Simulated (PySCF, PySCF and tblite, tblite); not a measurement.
# C5H7BrO2: telling isomers apart by computed NMR, part 2 of 2

PySCF and tblite. Atoms count from 0.

## Step 9: Averages, isomer B: properties at PBE0/pcSseg-1

What the job is given:

```
{"job": {"study": "conf", "smiles": "CC(=O)O/C=C(\\C)Br", "search": {"seed": 6601, "n_embed": 90, "ff_keep": 18, "window": 2.5, "nmax": 6, "temps": [250, 298.15, 350], "t_ref": 298.15, "order": 0.0005}, "level": {"nmr": {"xc": "PBE0", "basis": "pcSseg-1"}, "j": {"xc": "B3LYP", "basis": {"default": "6-31G*", "H": "pcJ-1"}, "nuclei": ["H", "F", "P", "Si", "B"]}}, "kind": "conf"}, "charge": 0, "multiplicity": 1}
C      2.687011    -0.555563    -0.304269
C      1.701202     0.564064    -0.132718
O      1.957339     1.733263    -0.081041
O      0.444324     0.066324    -0.040584
C     -0.593130     0.954503     0.120635
C     -1.845052     0.524356     0.215726
C     -2.308218    -0.887916     0.168170
Br    -3.208705     1.831717     0.436798
H      3.690284    -0.148072    -0.377299
H      2.446672    -1.116781    -1.204266
H      2.620669    -1.231904     0.544819
H     -0.308122     1.997843     0.161610
H     -2.829337    -1.146045     1.090075
H     -1.454463    -1.548186     0.038476
H     -3.004888    -1.029613    -0.658044
```

Standard output:

```text
conformer  sym    E(xTB)   E(DFT)   G(298.15 K)  weight  dipole/D
    1     Cs      0.000    0.000    0.000   1.0000    3.177

mean shielding (ppm) by class
class atoms           250 K   298.15 K      350 K
  0 C  0            164.126    164.126    164.126
  1 C  1              15.91      15.91      15.91
  2 O  2           -112.453   -112.453   -112.453
  3 O  3             80.701     80.701     80.701
  4 C  4             44.888     44.888     44.888
  5 C  5             55.124     55.124     55.124
  6 C  6            163.651    163.651    163.651
  7 Br 7           2094.025   2094.025   2094.025
  8 H  8,9,10        29.519     29.519     29.519
  9 H  11            23.742     23.742     23.742
 10 H  12,13,14      29.434     29.434     29.434
```

Run time: 63 s. Hardware: 1 thread of Arm Neoverse V1, shared host. This counts the runs that the step sums up.

The search (ETKDG and KDG, MMFF94s, GFN2-xTB) embedded 90 structures, kept 1 distinct ones after the force field and 1 after xTB; 1 was carried on (window 2.5 kcal/mol at the search's own energies). Energies: PBE0/pcSseg-1 with D3(BJ).

Conformer by conformer (298 K):

```tsv
no.	group	mirror pair	ΔE xTB	ΔE DFT	ΔG	weight (%)	μ (D)	O2–C1–O3–C4 (°)	C1–O3–C4–C5 (°)	A, B, C (GHz)
1	Cs	no	0.00	0.00	0.00	100.0	3.18	0	180	3.73, 0.53, 0.47
```

Energies in kcal/mol. ΔG holds xTB vibrations and rotation, symmetry numbers and mirror pairs.

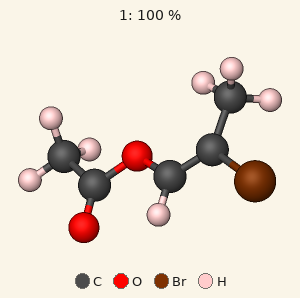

The one conformer.

Shifts against references run at the same level (1H TMS 31.72, 17O H2O 336.1, 79Br HBr 2622, 13C TMS 186.9 ppm of shielding), by class of atoms, at 298 K:

```tsv
atoms	environment	average
C1	ester carbonyl carbon	171.0
C4	alkene carbon bearing oxygen	142.0
C5	β carbon of an enol-ether or enamine type C=C	131.8
C6	allylic methyl carbon	23.3
C0	methyl carbon α to a carbonyl	22.8
H11	hydrogen on an alkene carbon bearing oxygen	7.97
H12, H13, H14	hydrogen on an allylic methyl carbon	2.28
H8, H9, H10	hydrogen on a methyl carbon α to a carbonyl	2.20
O2	ester carbonyl oxygen	448.5
O3	ester alkoxy oxygen	255.4
Br7	bromine bonded to C	528
```

Couplings (Hz, B3LYP/6-31G*+pcJ-1; one pair named for each class), from conformers that hold 100 % of the weight:

```tsv
pair	bonds	average
H12–H13	2	-15.8
H8–H9	2	-15.6
H11–H12	4	-2.4
```

Effective distances for nuclear Overhauser effects, ⟨r⁻⁶⟩^(−1/6) over all pairs of two classes (Å): H11···H12 3.97.

## Step 10: Shieldings, isomer A, conformer 1: KT2/cc-pVDZ

What the job is given:

```
{"job": {"xc": "KT2", "basis": "cc-pVDZ", "grid": 3, "kind": "nmr", "pop": false}, "charge": 0, "multiplicity": 1}
C      3.072814     0.049057     0.101610
C      1.737416     0.191503    -0.579282
O      1.574290     0.468209    -1.735375
O      0.737436    -0.035242     0.290586
C     -0.569840     0.050000    -0.151573
C     -1.587539    -0.165510     0.671102
C     -3.015576    -0.085692     0.243135
Br    -1.287370    -0.603125     2.503341
H      3.871362     0.234045    -0.612095
H      3.161673    -0.956140     0.510483
H      3.133787     0.759998     0.924014
H     -0.691230     0.301704    -1.201916
H     -3.512928    -1.042019     0.411449
H     -3.541161     0.672550     0.825443
H     -3.087549     0.168653    -0.815182
```

Standard output:

```text
coarse grid: 60896 points
cycle   1  E = -2934.4770695458  dE =  1.441e-01  |g| = 1.021e+00  |ddm| = 7.550e+00
cycle   2  E = -2933.5716010456  dE =  9.055e-01  |g| = 2.237e+00  |ddm| = 4.255e+00
cycle   3  E = -2934.6204752896  dE = -1.049e+00  |g| = 5.530e-01  |ddm| = 3.211e+00
cycle   4  E = -2934.6840027863  dE = -6.353e-02  |g| = 1.651e-01  |ddm| = 8.428e-01
cycle   5  E = -2934.6880368190  dE = -4.034e-03  |g| = 7.304e-02  |ddm| = 2.921e-01
cycle   6  E = -2934.6891525553  dE = -1.116e-03  |g| = 2.316e-02  |ddm| = 1.341e-01
cycle   7  E = -2934.6892642792  dE = -1.117e-04  |g| = 1.039e-02  |ddm| = 4.595e-02
cycle   8  E = -2934.6892938148  dE = -2.954e-05  |g| = 1.987e-03  |ddm| = 1.791e-02
cycle   9  E = -2934.6892948263  dE = -1.012e-06  |g| = 3.487e-04  |ddm| = 4.494e-03
final grid: 187840 points
cycle  10  E = -2934.6892930094  dE =  9.160e-09  |g| = 4.695e-04  |ddm| = 2.102e-03
cycle  11  E = -2934.6892929060  dE =  1.034e-07  |g| = 7.713e-04  |ddm| = 2.188e-03
cycle  12  E = -2934.6892930661  dE = -1.601e-07  |g| = 1.108e-04  |ddm| = 1.366e-03
cycle  13  E = -2934.6892930696  dE = -3.508e-09  |g| = 2.464e-05  |ddm| = 2.478e-04
cycle  14  E = -2934.6892930698  dE = -1.414e-10  |g| = 8.220e-06  |ddm| = 4.497e-05
converged SCF energy = -2934.6892930698

GIAO shielding tensors (ppm)
atom      isotropic    diamagn.    paramagn.     s11        s22        s33       span
  0 C      177.930     249.643     -71.712    155.238    174.507    204.046     48.808
  1 C       44.323     252.980    -208.657    -43.303     85.392     90.880    134.183
  2 O      -49.331     403.659    -452.990   -287.381   -144.371    283.759    571.140
  3 O       96.360     395.673    -299.313    -42.674    134.076    197.677    240.351
  4 C       72.120     256.283    -184.163    -14.209    100.208    130.360    144.570
  5 C       81.123     259.648    -178.525     32.233     92.521    118.617     86.384
  6 C      171.625     246.746     -75.121    152.662    162.359    199.855     47.193
  7 Br    2158.524    3122.525    -964.001   1687.856   2010.491   2777.224   1089.368
  8 H       30.006      25.905       4.101     25.968     28.380     35.670      9.701
  9 H       29.557      29.763      -0.205     25.678     29.433     33.561      7.883
 10 H       29.557      29.670      -0.113     25.680     29.429     33.562      7.882
 11 H       23.544      35.974     -12.429     19.889     22.491     28.252      8.363
 12 H       29.523      27.974       1.549     25.280     27.997     35.291     10.011
 13 H       29.522      27.901       1.622     25.280     27.996     35.291     10.011
 14 H       29.632      31.183      -1.551     24.948     27.938     36.010     11.062
```

It took 38 s on 1 thread of Arm Neoverse V1, shared host.

This run: HOMO -5.68 eV, LUMO -1.18 eV; dipole 0.41 D.

## Step 11: Single-point energy, isomer A, conformer 1: PBE/pcseg-1

The job, as its differences from that of step 10:

```diff
@@ -1,2 +1,2 @@
-{"job": {"xc": "KT2", "basis": "cc-pVDZ", "grid": 3, "kind": "nmr", "pop": false}, "charge": 0, "multiplicity": 1}
+{"job": {"xc": "PBE", "basis": "pcseg-1", "kind": "sp"}, "charge": 0, "multiplicity": 1}
 C      3.072814     0.049057     0.101610
```

Standard output:

```text
coarse grid: 60896 points
cycle   1  E = -2918.0262576330  dE = -4.259e-02  |g| = 9.156e-01  |ddm| = 4.191e+00
cycle   2  E = -2917.2324678160  dE =  7.938e-01  |g| = 2.137e+00  |ddm| = 2.693e+00
cycle   3  E = -2918.1410181589  dE = -9.086e-01  |g| = 5.117e-01  |ddm| = 2.268e+00
cycle   4  E = -2918.1938111688  dE = -5.279e-02  |g| = 1.377e-01  |ddm| = 5.232e-01
cycle   5  E = -2918.1963186839  dE = -2.508e-03  |g| = 7.039e-02  |ddm| = 1.533e-01
cycle   6  E = -2918.1973299041  dE = -1.011e-03  |g| = 1.950e-02  |ddm| = 7.051e-02
cycle   7  E = -2918.1974004871  dE = -7.058e-05  |g| = 1.016e-02  |ddm| = 2.780e-02
cycle   8  E = -2918.1974277858  dE = -2.730e-05  |g| = 1.776e-03  |ddm| = 1.224e-02
cycle   9  E = -2918.1974285719  dE = -7.861e-07  |g| = 3.008e-04  |ddm| = 2.542e-03
final grid: 129136 points
cycle  10  E = -2918.1974712464  dE =  2.226e-08  |g| = 5.666e-04  |ddm| = 1.747e-03
cycle  11  E = -2918.1974708459  dE =  4.005e-07  |g| = 1.497e-03  |ddm| = 1.916e-03
cycle  12  E = -2918.1974713122  dE = -4.662e-07  |g| = 2.057e-04  |ddm| = 1.347e-03
cycle  13  E = -2918.1974713210  dE = -8.820e-09  |g| = 4.723e-05  |ddm| = 2.319e-04
cycle  14  E = -2918.1974713215  dE = -5.166e-10  |g| = 1.067e-05  |ddm| = 5.674e-05
converged SCF energy = -2918.1974713215
```

It took 22 s on 1 thread of Arm Neoverse V1, shared host.

Key values: HOMO -5.86 eV, LUMO -1.47 eV; dipole 0.62 D.

## Step 12: Boltzmann average, isomer A: properties at KT2/cc-pVDZ

What the job is given:

```
{"job": {"study": "conf", "smiles": "CC(=O)O/C=C(/C)Br", "search": {"seed": 6601, "n_embed": 90, "ff_keep": 18, "window": 2.5, "nmax": 6, "temps": [250, 298.15, 350], "t_ref": 298.15, "order": 0.0005}, "level": {"nmr": {"xc": "KT2", "basis": "cc-pVDZ", "grid": 3}, "sp": {"xc": "PBE", "basis": "pcseg-1"}, "alter": {"geometry": "GFN1-xTB"}, "change": "KT2/cc-pVDZ; energies PBE/pcseg-1; grid level 3; GFN1-xTB geometries"}, "kind": "conf"}, "charge": 0, "multiplicity": 1}
C      3.072814     0.049057     0.101610
C      1.737416     0.191503    -0.579282
O      1.574290     0.468209    -1.735375
O      0.737436    -0.035242     0.290586
C     -0.569840     0.050000    -0.151573
C     -1.587539    -0.165510     0.671102
C     -3.015576    -0.085692     0.243135
Br    -1.287370    -0.603125     2.503341
H      3.871362     0.234045    -0.612095
H      3.161673    -0.956140     0.510483
H      3.133787     0.759998     0.924014
H     -0.691230     0.301704    -1.201916
H     -3.512928    -1.042019     0.411449
H     -3.541161     0.672550     0.825443
H     -3.087549     0.168653    -0.815182
```

Standard output:

```text
conformer  sym    E(xTB)   E(DFT)   G(298.15 K)  weight  dipole/D
    1     Cs      0.000    0.000    0.000   1.0000    0.623

mean shielding (ppm) by class
class atoms           250 K   298.15 K      350 K
  0 C  0             177.93     177.93     177.93
  1 C  1             44.323     44.323     44.323
  2 O  2            -49.331    -49.331    -49.331
  3 O  3              96.36      96.36      96.36
  4 C  4              72.12      72.12      72.12
  5 C  5             81.123     81.123     81.123
  6 C  6            171.625    171.625    171.625
  7 Br 7           2158.524   2158.524   2158.524
  8 H  8,9,10        29.707     29.707     29.707
  9 H  11            23.544     23.544     23.544
 10 H  12,13,14      29.559     29.559     29.559
```

It took 61 s on 1 thread of Arm Neoverse V1, shared host. This counts the runs that the step sums up.

Against the first level, at 298 K (shieldings, ppm; largest changes first):

```tsv
atoms	PBE0/pcSseg-1	KT2/cc-pVDZ	change
Br7	2083	2159	+75
O2	-112.8	-49.3	+63.5
C1	14.6	44.3	+29.7
C4	47.3	72.1	+24.9
C5	59.0	81.1	+22.1
O3	76.2	96.4	+20.2
C0	164.2	177.9	+13.7
C6	161.4	171.6	+10.2
H8, H9, H10	29.50	29.71	+0.21
H12, H13, H14	29.47	29.56	+0.09
```

Weights: from PBE0/pcSseg-1 energies 1: 100 %; from PBE/pcseg-1 energies 1: 100 % (with a dispersion term where the level has one and the same thermal terms, so they don't follow from the SCF energies alone). Times: 75 s and 61 s.

## Step 13: The test of assignment

What the job is given:

```
{"job": {"study": "set", "relation": "E/Z isomers", "members": [{"smiles": "[CH3:1][C:2](=[O:3])[O:4]/[CH:5]=[C:6](/[CH3:7])[Br:8]"}, {"smiles": "[CH3:1][C:2](=[O:3])[O:4]/[CH:5]=[C:6](\\[CH3:7])[Br:8]"}], "charge": 0, "search": {"seed": 6601, "n_embed": 90, "ff_keep": 18, "window": 2.5, "nmax": 6, "temps": [250, 298.15, 350], "t_ref": 298.15, "order": 0.0005}, "level": {"nmr": {"xc": "PBE0", "basis": "pcSseg-1"}, "j": {"xc": "B3LYP", "basis": {"default": "6-31G*", "H": "pcJ-1"}, "nuclei": ["H", "F", "P", "Si", "B"]}}, "dp4": {"C": [1.5, 10], "H": [0.12, 10]}, "second_levels": [{"nmr": {"xc": "KT2", "basis": "cc-pVDZ", "grid": 3}, "wide": true, "sp": {"xc": "PBE", "basis": "pcseg-1"}, "alter": {"geometry": "GFN1-xTB"}, "change": "KT2/cc-pVDZ; energies PBE/pcseg-1; grid level 3; GFN1-xTB geometries"}], "kind": "set"}, "charge": 0, "multiplicity": 1}
C      3.065474     0.047402     0.107963
C      1.742220     0.192575    -0.583239
O      1.565782     0.468718    -1.737308
O      0.735035    -0.035207     0.289744
C     -0.555417     0.052456    -0.161308
C     -1.589009    -0.158444     0.641534
C     -3.020817    -0.086929     0.247999
Br    -1.260191    -0.594262     2.468554
H      3.869228     0.230536    -0.597877
H      3.149534    -0.955609     0.520147
H      3.121930     0.754802     0.932222
H     -0.670592     0.303671    -1.208867
H     -3.509697    -1.044050     0.429382
H     -3.538016     0.666368     0.842177
H     -3.109878     0.165965    -0.805384
```

Standard output:

```text
isomer  G rel   conformers  SMILES
A     0.000      1   CC(=O)O/C=C(/C)Br
B     0.279      1   CC(=O)O/C=C(\C)Br

signals of isomer A at the second level: probabilities [0.99274, 0.00726]
```

The 2 candidates (E/Z isomers), with energies and dipoles from their ensembles above, at 298 K; shieldings at PBE0/pcSseg-1:

```tsv
isomer	SMILES	conformers	ΔE	ΔG	μ rms (D)
A	CC(=O)O/C=C(/C)Br	1	0.00	0.00	0.38
B	CC(=O)O/C=C(\C)Br	1	0.40	0.28	3.18
```

Energies in kcal/mol.

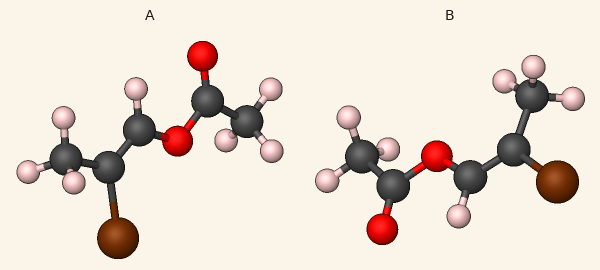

The leading conformer of each candidate.

The signals of isomer A, computed at a second level (KT2/cc-pVDZ on GFN1-xTB geometries), stand in for a spectrum. The test takes 5 C values, 3 H values (hydrogens on carbon alone). Each candidate's shieldings are matched to them by assigned atoms (like hydrogens of one group may swap) by a straight-line fit, or by a shift alone where signals are few or close (slope 1; a small slope inflates the errors), and the errors are weighed by Student-t tails (C: width 1.5 ppm, H: width 0.12 ppm).

```tsv
candidate	C slope	C mean error	C largest	H slope	H mean error	H largest	P(C)	P(H)	P(all)
A	1.13	1.3	2.1	1.00	0.10	0.14	94.5	88.8	99.3
B	1.14	1.9	3.3	1.00	0.16	0.24	5.5	11.2	0.7
```

Errors in ppm, probabilities in per cent.

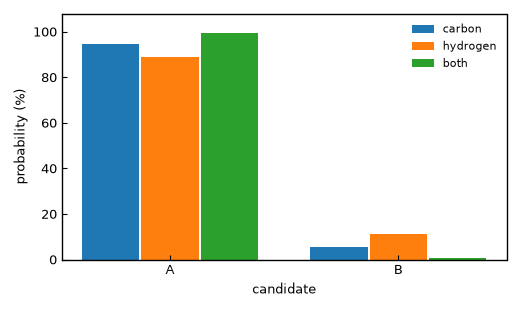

Probabilities for the signals of isomer A.

## Step 14: Outcome

The summary covers parts 1 to 2.

| quantity | value |
| --- | --- |
| conformers, isomer A | 1; the first in weight is no. 1 (Cs), 100 % at 298 K |
| root-mean-square dipole, isomer A | 0.38 D |
| averaged 13C shifts, isomer A (PBE0/pcSseg-1) | 172.3, 139.7, 127.9, 25.6, 22.7 ppm |
| averaged 1H shifts, isomer A (PBE0/pcSseg-1) | 8.11, 2.25, 2.22 ppm |
| conformers, isomer B | 1; the first in weight is no. 1 (Cs), 100 % at 298 K |
| root-mean-square dipole, isomer B | 3.18 D |
| averaged 13C shifts, isomer B (PBE0/pcSseg-1) | 171.0, 142.0, 131.8, 23.3, 22.8 ppm |
| averaged 1H shifts, isomer B (PBE0/pcSseg-1) | 7.97, 2.28, 2.20 ppm |
| lowest in free energy | A, B, within 0.5 kcal/mol of one another |
| signals of A (KT2/cc-pVDZ on GFN1-xTB geometries) | best fit A, 99 % |

The search found one conformer for isomer A in the window, so the averages are its own values. Spin-orbit coupling is left out, which matters at and beside the heavy atoms. The search found one conformer for isomer B in the window, so the averages are its own values. Between PBE0/pcSseg-1 and KT2/cc-pVDZ, Br7 of isomer A changes most, by 75 ppm of raw shielding (the geometries differ too). The test names the right isomer, A, with 99 %. The stand-in spectrum is computed, so it shares conformers and some errors with the candidates; a measured one would test harder.
